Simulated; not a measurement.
## Single-point calculation of Hf2O

System: Hf2O (3 atoms in the cell).
Method: DFT PBE, scalar-relativistic, plane waves, PAW, no spin polarisation.

The structure was made by swapping elements on the sites of another compound; it need not be a known phase. It belongs to a series of runs on one base structure; here: anti-fluorite type (Fm-3m, No. 225). Figures and captions count atoms from 1; the log counts them from 0 in places.

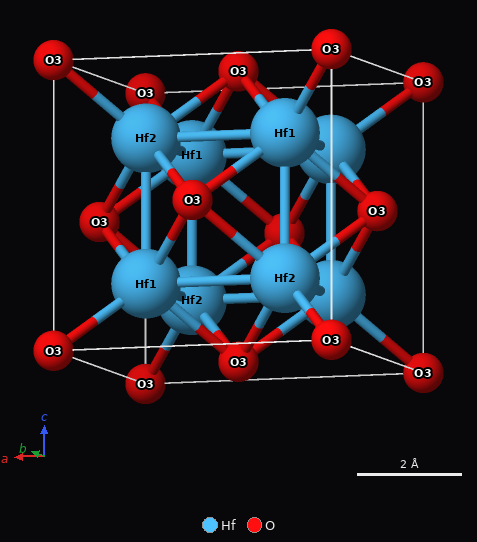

The structure (ball-and-stick view of the cell 4 times as large as that of the calculation, set on its symmetry axes, seen at an oblique angle; atoms are numbered from 1 in the order of the input). Near neighbours in the crystal (not all of them lie inside the picture): Hf has 6 Hf at 2.84 Å and 4 O at 2.46 Å; O has 8 Hf at 2.46 Å.

**Input**
```yaml
crystal:
  lattice:
    - [0.0, 2.8374976496, 2.8374976496]
    - [2.8374976496, 0.0, 2.8374976496]
    - [2.8374976496, 2.8374976496, 0.0]
  atoms:
    - { symbol: Hf, position: [0.25, 0.25, 0.25] }
    - { symbol: Hf, position: [0.75, 0.75, 0.75] }
    - { symbol: O, position: [0.0, 0.0, 0.0] }
basis:
  ecutwfc: 420
kpoints:
  mp_grid: { grid: [6, 6, 6] }
hamiltonian:
  xc: pbe
scf:
  occupations: { method: gaussian, width: 0.1 }
  lower_state_search: "off"
output:
  forces: true
  stress: true
  eigenvalues: true
```

Run on 1 thread of Arm Neoverse N1, 24 GiB of memory available, shared host.

Launched with:
```bash
dft run input.yaml --threads 1 --pin off --max-ram 2560MiB --backend cpu --events-out ev --progress --plain --runs-dir out
```

**Log**
```
Engine: dft, aarch64-unknown-linux-gnu
Pseudopotentials: kind: paw
Pseudopotential: Hf, paw, valence charge 26, recommended cutoff 420 eV (normal), Hf.paw
Pseudopotential: O, paw, valence charge 6, recommended cutoff 420 eV (normal), O.paw
Functional definition: PBE
  parameter kappa = 0.804
  parameter beta = 0.06672455060314922
  exchange = pbe_x(kappa = kappa, mu = beta*pi^2/3)
  correlation = pbe_c(beta = beta)
Crystal: 3 atoms, lattice volume = 45.692 Å³
Basis set: ecut = 420 eV, 893 PW (Γ), exchange–correlation on 54×54×54 points (8 copies of the dense FFT grid, shifted against one another)
Bands: 35, of which v1, the nominal top of the filled ones, is band 29 counted from 1 (28 counted from 0)
Symmetry: 48 space group operations
Space group: Fm-3m (ITA 225), of the structure as read, at distance tolerance 3.6e-5 Å
k-points: 16 of 216
Non-local potential: Hf, projectors of the file, l = 0: 3, l = 1: 2, l = 2: 2, l = 3: 3
Non-local potential: O, projectors of the file, l = 0: 2, l = 1: 2, l = 2: 1
PAW form: soft (Blöchl's): semilocal exchange-correlation on the pseudo side does not see the compensation charge
PAW one-centre angular grid: Hf, 590 points (default); XC on 64 Gauss nodes
PAW one-centre angular grid: O, 110 points (default); XC on 64 Gauss nodes
Initial density: superposition of atomic densities (neutral atoms: chi_scale 0, normalization atom), corrected by the library's trained network
Initial wavefunctions: pseudopotential atomic-orbital guess
Functional: x = pbe(κ = 0.804, μ = 0.2195149727645171), c = pbe(β = 0.06672455060314922)
SCF iter   1: F=—  HF=-32008.917827 eV  |F-HF|=—  |Δ(HF+E_count)|=         —  Δρ=7.77e-3  dr2=2.03e-2  ethr=1.77e-3  ⟨swp⟩=4.3  Hψ=1756  notcnv=0
preconditioner: auto → Kerker (q_TF=auto, 2.839 Å⁻¹)  [metal: Δε(μ)=0.066 eV  Ē_g=17.373 eV  σ=0.100 eV  W_gap=0.35  n_scr=14 (ndim 8)  ℏωp=40.4 eV  f_vac=0.000  D(μ)=4.17/eV (n_scr^D=58)]
SCF iter   2: F=—  HF=-32008.915360 eV  |F-HF|=—  |Δ(HF+E_count)|=   2.47e-3  Δρ=4.93e-3  dr2=9.49e-3  ethr=3.51e-5  ⟨swp⟩=1.2  Hψ=693  notcnv=0
SCF iter   3: F=—  HF=-32008.913349 eV  |F-HF|=—  |Δ(HF+E_count)|=   2.01e-3  Δρ=7.54e-4  dr2=2.45e-4  ethr=1.64e-5  ⟨swp⟩=2.0  Hψ=629  notcnv=0  defer=4
SCF iter   4: F=—  HF=-32008.913355 eV  |F-HF|=—  |Δ(HF+E_count)|=   6.35e-6  Δρ=3.41e-4  dr2=6.81e-5  ethr=4.22e-7  ⟨swp⟩=2.1  Hψ=878  notcnv=0  defer=4
SCF iter   5: F=—  HF=-32008.913264 eV  |F-HF|=—  |Δ(HF+E_count)|=   9.11e-5  Δρ=1.71e-4  dr2=1.41e-5  ethr=1.17e-7  ⟨swp⟩=2.1  Hψ=1007  notcnv=0  defer=4
SCF iter   6: F=—  HF=-32008.913233 eV  |F-HF|=—  |Δ(HF+E_count)|=   3.09e-5  Δρ=5.19e-5  dr2=1.68e-6  ethr=2.43e-8  ⟨swp⟩=2.1  Hψ=665  notcnv=0  defer=4
SCF iter   7: F=—  HF=-32008.913233 eV  |F-HF|=—  |Δ(HF+E_count)|=   2.22e-8  Δρ=2.54e-5  dr2=2.94e-7  ethr=2.89e-9  ⟨swp⟩=2.1  Hψ=988  notcnv=0  defer=4
SCF iter   8: F=-32008.913233 eV  HF=-32008.913233 eV  |F-HF|=1.63e-8  |Δ(HF+E_count)|=   1.22e-7  Δρ=6.04e-6  dr2=2.85e-8  ethr=1.72e-10  ⟨swp⟩=8.0  Hψ=2385  notcnv=0
SCF 1 converged in 8 iterations: F = -32008.913233 eV  dr2 = 2.85e-8
  greatest PAW one-centre occupation: 0.998 electrons in one spin orbital (limit 2), on the Hf atom at site 1 (counted from 0), in its partial waves of l = 3
SCF converged after 8 iterations
Free energy (F): -32008.913233 eV
Harris-Foulkes:  -32008.913233 eV  (|F-HF|=1.63e-8)
Internal energy: -32008.891471 eV  (E = F + TS)
E sigma→0 (E₀):  -32008.902352 eV
Entropy (-TS):   -0.021761 eV (-7.254 meV/atom)
Fermi energy:    21.642605 eV
--- Per-component energies (eV) ---
  E_band       = 208.581773
  E_kinetic    = 1034.460244
  E_local      = -10106.352872  (includes V_loc(G=0)·N_el)
  E_nonlocal   = -2440.532294
  E_hartree    = 4771.800536
  E_xc         = -676.947358
  E_vxc        = -630.903127  (∫ρ·V_xc dr)
  E_paw        = -14013.580531  (= ΣΔE_a)
  E_vpaw       = 2808.311000  (= ΣTr[D̂ρ^β])
  E_aug_tail   = 0.002328  (compensation charges beyond the density's cutoff)
  E_ewald      = -10577.741525
  E_smearing   = -0.021761  (= −TS)
  E_closure    = -0.000000  (closes the sum)
  Σ components = -32008.913233   (vs F -32008.913233, Δ=0.00e0)
--- Forces (eV/Å), atoms counted from 1 ---
  atom   1  Hf    -0.00000000     0.00000000     0.00000000
  atom   2  Hf    -0.00000000     0.00000000     0.00000000
  atom   3  O     -0.00000000     0.00000000     0.00000000
  max |Σ_I F_I| component: 2.31e-17 eV/Å
--- Stress (GPa, compression-positive) ---
        8.422555       0.000000       0.000000
       -0.000000       8.422555       0.000000
        0.000000      -0.000000       8.422555
  P = ⅓ Tr σ = 8.4226 GPa (84.226 kbar)
--- Band table (eV; the first three rows and the last of 16) ---
  k-point 0: bands = ["-40.5565", "-40.3103", "-9.6149", "-9.6149", "-9.6149", "-8.7548", "-8.7548", "-8.7548", "1.0175", "9.5546", "9.5614", "9.5614", "9.5614", "9.5867", "9.5867", "9.5867", "9.5944", "9.6229", "9.6229", "9.6229", "9.6325", "9.6325", "9.6325", "14.3938", "14.3938", "14.3938", "16.9079", "19.1171", "19.1171", "23.1586", "23.1586", "23.1586", "27.7917", "27.7917", "27.7917"]
  k-point 1: bands = ["-40.5397", "-40.3264", "-9.5807", "-9.5651", "-9.5651", "-8.8521", "-8.8209", "-8.8209", "1.1123", "9.5528", "9.5628", "9.5628", "9.5663", "9.5865", "9.5877", "9.5877", "9.5906", "9.6156", "9.6156", "9.6217", "9.6260", "9.6260", "9.6279", "14.1965", "14.5517", "14.5517", "18.0114", "19.5066", "19.5066", "22.4176", "23.2417", "23.2417", "27.4087", "27.4087", "27.6879"]
  k-point 2: bands = ["-40.4939", "-40.3708", "-9.4797", "-9.4238", "-9.4238", "-9.0742", "-8.9947", "-8.9947", "1.2875", "9.5481", "9.5669", "9.5669", "9.5796", "9.5806", "9.5885", "9.5885", "9.5931", "9.6007", "9.6007", "9.6141", "9.6141", "9.6152", "9.6173", "14.3239", "14.8908", "14.8908", "19.7225", "20.6020", "20.6020", "21.8640", "23.3740", "23.3740", "25.3632", "25.3632", "25.5094"]
  k-point 15: bands = ["-40.4515", "-40.4105", "-9.9729", "-9.8405", "-9.5163", "-8.9419", "-8.6100", "-8.5570", "1.4300", "9.5177", "9.5321", "9.5385", "9.5433", "9.5495", "9.5677", "9.5755", "9.5854", "9.6037", "9.6166", "9.6326", "9.6525", "9.6819", "9.6878", "14.2469", "15.1400", "15.5354", "18.8350", "20.3379", "20.6321", "22.3242", "23.0752", "24.0273", "25.2503", "25.3656", "26.8272"]
```

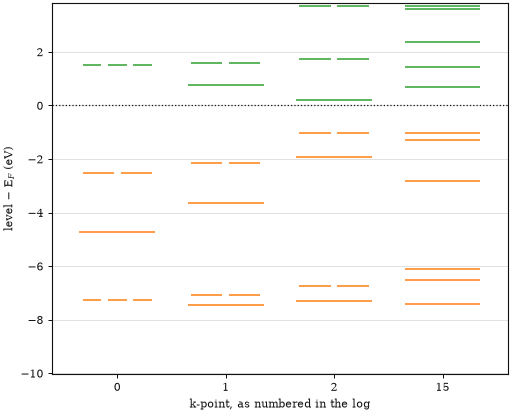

Kohn–Sham levels near the Fermi level (dotted) at the few k-points that the log prints; levels within 0.02 eV of each other stand side by side. The system is metallic on the full mesh.

**Key numbers**

```tsv
quantity	value
outcome	converged
space group (tolerance 0.01 Å)	Fm-3m (225)
electrons treated	58
free energy	−32008.9132 eV
Fermi energy	21.643 eV
gap on the k-point mesh	none (metallic)
pressure	8.42 GPa
largest force (length of the vector)	under 0.001 eV/Å
wall time	2.7 s
peak memory	0.3 GiB
```

Spin–orbit coupling is left out, which matters for Hf. The cell is under a pressure of 8.4 GPa at this level, so it is not at its equilibrium volume.
